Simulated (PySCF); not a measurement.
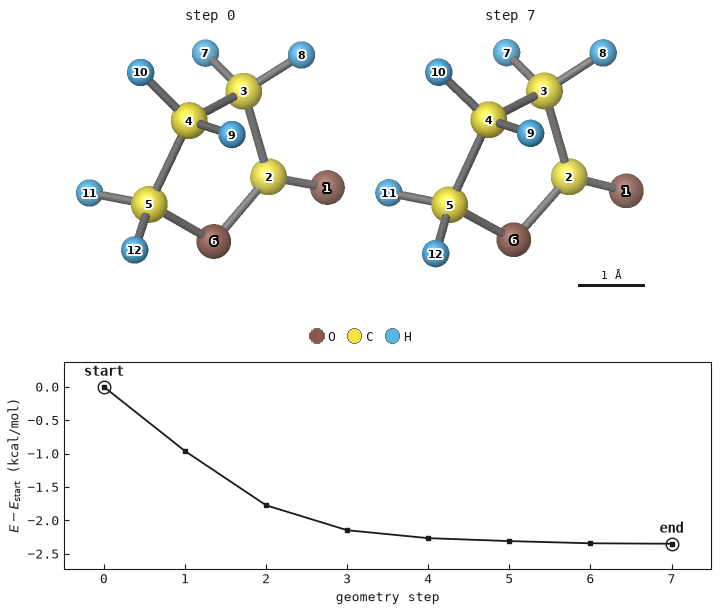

First and last geometry of a relaxation of C$_{4}$H$_{6}$O$_{2}$, with the history of the run. Style: ball-and-stick. Shown from a free direction.

The start comes from MMFF94s.

Computed with PBE0-D3(BJ)/def2-SVP geometry optimisation, gas phase in PySCF 2.14.0, density-fitted response routines. 

What do the curves and the structures tell?

It converged. The largest moves after the best rigid fit, 0.070 Å, are those of H8 and H12. Largest moves by element: H 0.070 Å, O 0.055 Å, C 0.030 Å. Among the contacts that change: O1–C2 1.220 → 1.193 Å, C4–C5 1.506 → 1.526 Å, C2–C3 1.499 → 1.518 Å, C2–O6 1.366 → 1.353 Å. Bond angles that change, for instance: C4–C3–H8 111.6° → 115.9°, H7–C3–H8 110.8° → 107.3°, O1–C2–C3 125.5° → 128.7°. After 7 geometry steps the energy has fallen by 2.35 kcal/mol.

```csv
step,"E − E(0), kcal/mol"
0,0.00
1,-0.96
2,-1.77
3,-2.15
4,-2.27
5,-2.31
6,-2.34
7,-2.35
```

The PBE0-D3(BJ)/def2-SVP geometry optimisation behind this (12 atoms in its input) took 30 s (wall time) on one thread (processor not recorded).
